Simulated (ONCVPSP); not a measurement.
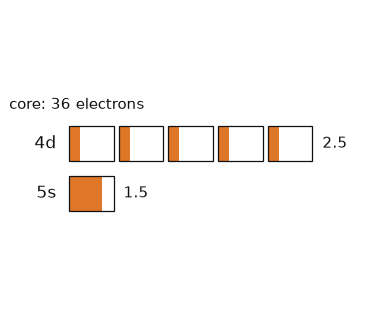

Figure 1. The valence shells of the reference configuration: a box for each of the 2l + 1 orbitals, shaded by the share of the shell that is filled, with the electron count at the right. The shells are those of the unaltered input.

Pseudopotential generation for Zr

System: zirconium (Zr, Z = 40), core [Kr], reference valence 4d2.5 5s1.5, valence charge 4. (This line and the method describe the unaltered input from which the odd one was made.)
Method: ONCV potential, PBE, fully relativistic, made with ONCVPSP 4.0.1.

Input:
```
# ATOM AND REFERENCE CONFIGURATION
# atsym  z   nc   nv     iexc    psfile
  Zr 40.00    8    2        4      upf
#
#   n    l    f
    1    0    2.00
    2    0    2.00
    2    1    6.00
    3    0    2.00
    3    1    6.00
    3    2   10.00
    4    0    2.00
    4    1    6.00
    4    2    2.50
    5    0    1.50
#
# PSEUDOPOTENTIAL AND OPTIMIZATION
# lmax
    2
#
#   l,   rc,      ep,       ncon, nbas, qcut
    0    3.10    0.00    4    7    2.00
    1    2.70    0.26    3   11    2.90
    2    2.30    0.00    4    9    5.60
#
# LOCAL POTENTIAL
# lloc, lpopt,  rc(5),   dvloc0
    4    3    1.70    1.00
#
# VANDERBILT-KLEINMAN-BYLANDER PROJECTORs
# l, nproj, debl
    0    2    3.30
    1    2    0.60
    2    2    1.60
#
# MODEL CORE CHARGE
# icmod, fcfact, rcfact
    4    0.55    0.00
#
# LOG DERIVATIVE ANALYSIS
# epsh1, epsh2, depsh
   -2.00    5.00    0.02
#
# OUTPUT GRID
# rlmax, drl
    6.00    0.01
#
# TEST CONFIGURATIONS
# ncnf
    4
# nvcnf
#   n    l    f
    2
    4    2    2.00
    5    0    2.00
#
    2
    4    2    2.00
    5    0    1.00
#
    2
    4    2    2.00
    5    0    0.00
#
    3
    4    2    2.00
    5    0    0.00
    5    1    1.00
#
```

Hardware: 1 CPU thread, shared host.

Run as:
```bash
oncvpspr.x < Zr.dat > Zr.out
```

Output (extracts):
```
ONCVPSP  (Optimized Norm-Conservinng Vanderbilt PSeudopotential)
relativistic version 4.0.1

ONCVPSP  (Optimized Norm-Conservinng Vanderbilt PSeudopotential)
relativistic version 4.0.1 03/01/2019

While it is not required under the terms of the GNU GPL, it is
suggested that you cite D. R. Hamann, Phys. Rev. B 88, 085117 (2013)
in any publication utilizing these pseudopotentials.

test_data: must have ncon+3 <= nbas <= ncon+5, l=   1
 for nproj=2
ERROR: test_data found   1 ERROR; stopping
```

Outcome:

- outcome: refused by the program

What went wrong:

This input holds a deliberate fault: nbas of l = 1 set to 11. The generator stopped with the message “test_data: must have ncon+3 <= nbas <= ncon+5, l= 1”. In words: the input breaks a rule of the program on the basis size: nbas must lie between ncon + 3 and ncon + 5.

The ONCVPSP run behind this lasted 0.01 s of wall time on one thread (processor not recorded).
